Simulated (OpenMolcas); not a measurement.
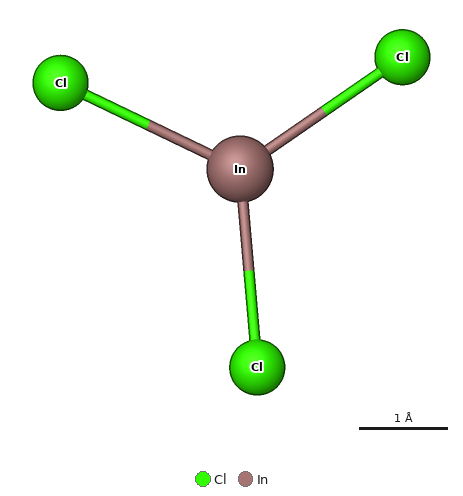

*The structure as given in the input (ball-and-stick view, seen at a tilt). Sticks mark near contacts.*

## Excited-state calculation, with input and output: InCl3 (part 1 of 3)

The run: excited-state calculation of InCl3, SMILES [Cl][In]([Cl])[Cl]. Method and program: CASSCF/ANO-R1, sfX2C (OpenMolcas 26.06).

The geometry comes from this level: PBE0-D4/def2-TZVP.

### What the program printed
```
--- Start Module: gateway ---

                                              &GATEWAY

                       available to each process: 1.9 GB of memory, 1 thread

++    Symmetry information:
      ---------------------

                    Character Table for C1

                             E
                    a        1  x, y, xy, Rz, z, xz, Ry, yz, Rx, I
--

++    Basis set information:
      ----------------------

      Basis set label: CL.ANO-R...4S3P1D.

      Electronic valence basis set:
      ------------------
      Associated Effective Charge  17.000000 au
      Associated Actual Charge     17.000000 au
      Nuclear Model: Finite nucleus - Gaussian distribution
        Gaussian exponent, Xi/bohr**(-2):  3.84638E+08

      Shell  nPrim  nBasis  Cartesian Spherical Contaminant
         s      17       4        X
         p      11       3        X
         d       7       1                 X

      Basis set label: IN.ANO-R...6S5P3D1F.

      Electronic valence basis set:
      ------------------
      Associated Effective Charge  49.000000 au
      Associated Actual Charge     49.000000 au
      Nuclear Model: Finite nucleus - Gaussian distribution
        Gaussian exponent, Xi/bohr**(-2):  1.95486E+08

      Shell  nPrim  nBasis  Cartesian Spherical Contaminant
         s      23       6        X
         p      18       5        X
         d      12       3                 X
         f       6       1                 X

      Basis set label: CL.ANO-R...4S3P1D.

      Electronic valence basis set:
      ------------------
      Associated Effective Charge  17.000000 au
      Associated Actual Charge     17.000000 au
      Nuclear Model: Finite nucleus - Gaussian distribution
        Gaussian exponent, Xi/bohr**(-2):  3.84638E+08

      Shell  nPrim  nBasis  Cartesian Spherical Contaminant
         s      17       4        X
         p      11       3        X
         d       7       1                 X
--

++    Molecular structure info:
      -------------------------

                    ************************************************
                    **** Cartesian Coordinates / bohr, angstrom ****
                    ************************************************

     Center  Label                x              y              z                     x              y              z
        1      CL1             -0.383425       0.985492       4.183098             -0.202900       0.521500       2.213600
        2      IN2              0.027212      -0.027968      -0.010016              0.014400      -0.014800      -0.005300
        3      CL3              1.919773      -3.751484      -1.162748              1.015900      -1.985200      -0.615300
        4      CL4             -1.458869       2.680199      -3.048506             -0.772000       1.418300      -1.613200

                    ***************************************
                    *    InterNuclear Distances / bohr    *
                    ***************************************

               1 CL1           2 IN2           3 CL3           4 CL4
    1 CL1      0.000000
    2 IN2      4.333350        0.000000
    3 CL3      7.504781        4.333031        0.000000
    4 CL4      7.504979        4.333016        7.505854        0.000000

                    *******************************************
                    *    InterNuclear Distances / angstrom    *
                    *******************************************

               1 CL1           2 IN2           3 CL3           4 CL4
    1 CL1      0.000000
    2 IN2      2.293110        0.000000
    3 CL3      3.971359        2.292941        0.000000
    4 CL4      3.971464        2.292933        3.971927        0.000000
--

            Nuclear Potential Energy            692.23891425 au

--- Stop Module: gateway /rc=_RC_ALL_IS_WELL_ ---
--- Module gateway spent 10 seconds ---

--- Start Module: seward ---

                                              &SEWARD

                       available to each process: 1.9 GB of memory, 1 thread

               SEWARD will generate:
                  Multipole Moment integrals up to order  2
                  Kinetic Energy integrals
                  Nuclear Attraction integrals (finite nuclei - Gaussian type)
                  One-Electron Hamiltonian integrals
                  Velocity integrals
                  Relativistic X2C integrals
                  Orbital angular momentum around (  0.0266  -0.0283  -0.0097 )
                  Velocity quadrupole around (  0.0266  -0.0283  -0.0097 )
                  Atomic mean-field integrals
                  RI decomposed two-electron repulsion integrals stored Cholesky style
                   - acCD auxiliary basis
                   - CD Threshold:   1.00E-04

                   Integrals are discarded if absolute value <: 1.00E-14
                   Integral cutoff threshold is set to       <: 1.00E-16

            Nuclear Potential Energy            692.23891425 au

      Basis set specifications :
      Symmetry species         a
      Basis functions           97

--- Stop Module: seward /rc=_RC_ALL_IS_WELL_ ---
--- Module seward spent 8 seconds ---

--- Start Module: rasscf ---

                                              &RASSCF

                       available to each process: 1.9 GB of memory, 1 thread

      Header of the ONEINT file:
      --------------------------

      OrdInt status: non-squared

      Cartesian coordinates in angstrom:
      -----------------------------------------------------
      No.  Label        X            Y            Z
      -----------------------------------------------------
       1   CL1       -0.20290000   0.52150000   2.21360000
       2   IN2        0.01440000  -0.01480000  -0.00530000
       3   CL3        1.01590000  -1.98520000  -0.61530000
       4   CL4       -0.77200000   1.41830000  -1.61320000
      -----------------------------------------------------
      Nuclear repulsion energy =  692.23891425

++    Wave function specifications:
      -----------------------------

      Number of closed shell electrons          94
      Number of electrons in active shells       6
      Max number of holes in RAS1 space          0
      Max nr of electrons in RAS3 space          0
      Number of inactive orbitals               47
      Number of active orbitals                  5
      Number of secondary orbitals              45
      Spin quantum number                      0.0
      State symmetry                             1
--

++    Orbital specifications:
      -----------------------

      Symmetry species                           1
                                                 a
      Frozen orbitals                            0
      Inactive orbitals                         47
      Active orbitals                            5
      RAS1 orbitals                              0
      RAS2 orbitals                              5
      RAS3 orbitals                              0
      Secondary orbitals                        45
      Deleted orbitals                           0
      Number of basis functions                 97
--

++    CI expansion specifications:
      ----------------------------

      Number of CSFs                            50
      Number of spin combinations               55
      Number of determinants                   100
      Number of root(s) required                 5
      Root chosen for geometry opt.              5
      CI roots used                              1     2     3     4     5
      weights                                0.200 0.200 0.200 0.200 0.200
      highest root included in the CI            5
      max. size of the explicit Hamiltonian     50
--

++    Optimization specifications:
      ----------------------------

      RASSCF algorithm: LK RI/DF
      Maximum number of macro iterations       200
      Maximum number of SX iterations          100
      Threshold for RASSCF energy            1.000E-08
      Threshold for max MO rotation          1.000E-01
      Threshold for max BLB element          1.000E-04
      Level shift parameter                  5.000E-01
      Make Quasi-Newton update
--

      The MO-coefficients are taken from the file:
      step1.ScfOrb
      Title: SCF orbitals

      Total molecular charge    0.00

      ************************************************************************************************************************
      *                                            Wave function control section                                             *
      ************************************************************************************************************************

                                         RASSCF iterations: Energy and convergence statistics
                                         ----------------------------------------------------

          iter iter root      energy       change     param      element    value   shift minimum  type update hh:mm:ss
 Nr of preliminary CI iterations:   1
      Total energies have been shifted. Add                -7000.00 au
        1   1    6    0  -261.01505185    0.00E+00   9.28E-02   47  76 1 -4.23E-02*  0.36   0.00    SX    NO    0:00:00
        2   1    5    0  -261.02562648   -1.06E-02*  8.17E-02   51  53 1  9.55E-03*  0.36   0.00    SX    NO    0:00:00
        3   1    5    0  -261.02793118   -2.30E-03*  6.63E-02   51  53 1  7.83E-03*  0.36   0.00    SX    NO    0:00:00
        4   1    6    0  -261.02917861   -1.25E-03*  5.28E-02   51  53 1  6.39E-03*  0.36   0.00    SX    NO    0:00:00
        5   1    7    0  -261.02994519   -7.67E-04*  1.96E-01*  42  52 1  5.60E-03*  0.36   2.50    QN   YES    0:00:00
        6   1    9    0  -261.03162154   -1.68E-03* -2.30E-02   38  90 1 -5.32E-03*  0.36   0.89    QN   YES    0:00:00
        7   1   10    0  -261.03180127   -1.80E-04* -3.16E-02   37  89 1  1.40E-02*  0.36   2.50    LS   YES    0:00:00
        8   1   11    0  -261.03176839    3.29E-05*  2.89E-02   37  89 1  2.38E-02*  0.36   0.38    QN   YES    0:00:00
        9   1   10    0  -261.03269453   -9.26E-04*  3.06E-01*  37  89 1  1.84E-02*  0.37   2.23    QN   YES    0:00:00
       10   1   34    0  -261.02752251    5.17E-03*  9.64E-02   38  90 1 -4.27E-02*  0.37   0.36    LS   YES    0:00:00
       11   1    9    0  -261.03285048   -5.33E-03*  8.29E-02   38  90 1 -2.43E-02*  0.37   2.17    LS   YES    0:00:00
       12   1   15    0  -261.03463046   -1.78E-03* -3.19E-02   36  91 1  8.17E-03*  0.38   1.23    QN   YES    0:00:00
       13   1    9    0  -261.03526352   -6.33E-04*  1.55E-02   38  90 1 -1.54E-02*  0.38   1.31    QN   YES    0:00:00
       14   1   11    0  -261.03545761   -1.94E-04*  3.60E-02   38  90 1 -1.80E-02*  0.38   2.07    QN   YES    0:00:00
       15   1   11    0  -261.03567222   -2.15E-04*  4.75E-02   37  89 1 -2.00E-02*  0.38   1.93    QN   YES    0:00:00
       16   1   17    0  -261.03587064   -1.98E-04*  6.19E-02   38  90 1 -2.11E-02*  0.38   2.14    QN   YES    0:00:00
       17   1   26    0  -261.03609202   -2.21E-04*  1.53E-02   38  90 1 -2.19E-02*  0.38   2.26    SX   YES    0:00:00
       18   1   11    0  -261.03752306   -1.43E-03* -1.53E-01*  44  51 1 -5.01E-03*  0.38   1.44    QN   YES    0:00:00
       19   1    9    0  -261.03916871   -1.65E-03* -2.41E-01*  37  89 1  1.11E-02*  0.39   2.50    QN   YES    0:00:00
       20   1   12    0  -261.04093558   -1.77E-03*  3.77E-02   37  89 1  1.53E-02*  0.40   1.05    QN   YES    0:00:00
       21   1    9    0  -261.04187628   -9.41E-04* -4.49E-02   37  89 1  1.14E-02*  0.40   1.80    QN   YES    0:00:00
       22   1    9    0  -261.04276584   -8.90E-04* -7.97E-02   46  75 1  3.22E-03*  0.41   1.61    QN   YES    0:00:00
       23   1    9    0  -261.04329437   -5.29E-04*  4.38E-02   42  51 1  3.43E-03*  0.41   1.16    QN   YES    0:00:00
       24   1    9    0  -261.04370978   -4.15E-04*  4.18E-02   37  89 1 -6.73E-03*  0.41   1.41    QN   YES    0:00:00
       25   1    8    0  -261.04403994   -3.30E-04* -7.60E-02   37  89 1 -5.26E-03*  0.41   2.37    QN   YES    0:00:00
       26   1    8    0  -261.04452270   -4.83E-04* -9.10E-02   42  52 1 -3.38E-03*  0.41   1.76    QN   YES    0:00:00
       27   1    8    0  -261.04494852   -4.26E-04* -1.29E-01*  42  52 1 -3.42E-03*  0.41   2.23    QN   YES    0:00:00
       28   1   13    0  -261.04622787   -1.28E-03* -1.28E-01*  47  51 1  1.31E-02*  0.45   2.50    LS   YES    0:00:00
       29   1   18    0  -261.04755481   -1.33E-03* -2.41E-01*  47  51 1  1.66E-02*  0.48   1.42    QN   YES    0:00:00
       30   1   22    0  -261.04954001   -1.99E-03*  6.20E-02   47  51 1  1.48E-02*  0.47   0.91    QN   YES    0:00:00
       31   1   22    0  -261.05175710   -2.22E-03* -3.57E-02   47  51 1  9.86E-03*  0.47   1.77    QN   YES    0:00:00
       32   1   21    0  -261.05303780   -1.28E-03* -2.01E-02   43  58 1 -5.47E-03*  0.46   1.39    QN   YES    0:00:00
       33   1   21    0  -261.05345489   -4.17E-04*  3.69E-02   43  58 1 -2.75E-03*  0.46   1.79    QN   YES    0:00:00
       34   1   21    0  -261.05383058   -3.76E-04* -5.86E-02   47  51 1 -3.92E-03*  0.46   1.68    QN   YES    0:00:00
       35   1   20    0  -261.05427676   -4.46E-04* -9.63E-02   47  51 1 -5.26E-03*  0.45   1.76    QN   YES    0:00:00
       36   1   20    0  -261.05495895   -6.82E-04* -1.50E-01*  43  58 1  8.84E-03*  0.45   2.14    QN   YES    0:00:00
       37   1   16    0  -261.05596119   -1.00E-03* -1.27E-01*  43  58 1  1.35E-02*  0.45   1.57    QN   YES    0:00:00
       38   1   19    0  -261.05701793   -1.06E-03* -1.34E-01*  43  58 1  1.52E-02*  0.46   2.00    QN   YES    0:00:00
       39   1   14    0  -261.05854910   -1.53E-03* -9.78E-02   43  58 1  1.44E-02*  0.46   1.85    QN   YES    0:00:00
       40   1   14    0  -261.06033602   -1.79E-03* -3.49E-02   43  58 1  9.95E-03*  0.46   1.85    QN   YES    0:00:00
       41   1   14    0  -261.06170509   -1.37E-03*  2.60E-02   47  51 1  6.53E-03*  0.47   1.53    QN   YES    0:00:00
       42   1   13    0  -261.06224439   -5.39E-04* -1.89E-02   47  51 1  4.57E-03*  0.47   1.64    QN   YES    0:00:00
       43   1   13    0  -261.06250213   -2.58E-04*  3.55E-02   47  51 1  1.75E-03*  0.47   1.28    QN   YES    0:00:00
       44   1   12    0  -261.06257770   -7.56E-05* -1.93E-02   45  52 1 -1.47E-03*  0.47   0.70    QN   YES    0:00:00
       45   1   12    0  -261.06267393   -9.62E-05* -6.19E-03   43  58 1 -1.07E-03*  0.47   1.38    QN   YES    0:00:00
       46   1   11    0  -261.06271056   -3.66E-05*  6.74E-03   43  58 1 -6.56E-04*  0.47   1.55    QN   YES    0:00:00
       47   1   10    0  -261.06272706   -1.65E-05* -5.18E-03   50  76 1  3.36E-04*  0.47   1.35    QN   YES    0:00:00
       48   1    9    0  -261.06273302   -5.95E-06* -2.74E-03   48  55 1 -2.62E-04*  0.47   1.41    QN   YES    0:00:00
       49   1    9    0  -261.06273593   -2.91E-06* -2.71E-03   42  51 1 -1.73E-04*  0.47   1.42    QN   YES    0:00:00
       50   1    9    0  -261.06273724   -1.31E-06* -1.70E-03   42  51 1 -1.27E-04*  0.47   1.52    QN   YES    0:00:00
```

Cost: the OpenMolcas run behind this (4 atoms in its input) took 58 s of wall time on one thread of Intel Xeon Platinum 8259CL (Skylake/Cascade Lake). Command: `pymolcas step2.inp > step2.log`. The host was shared, so the time is rough.
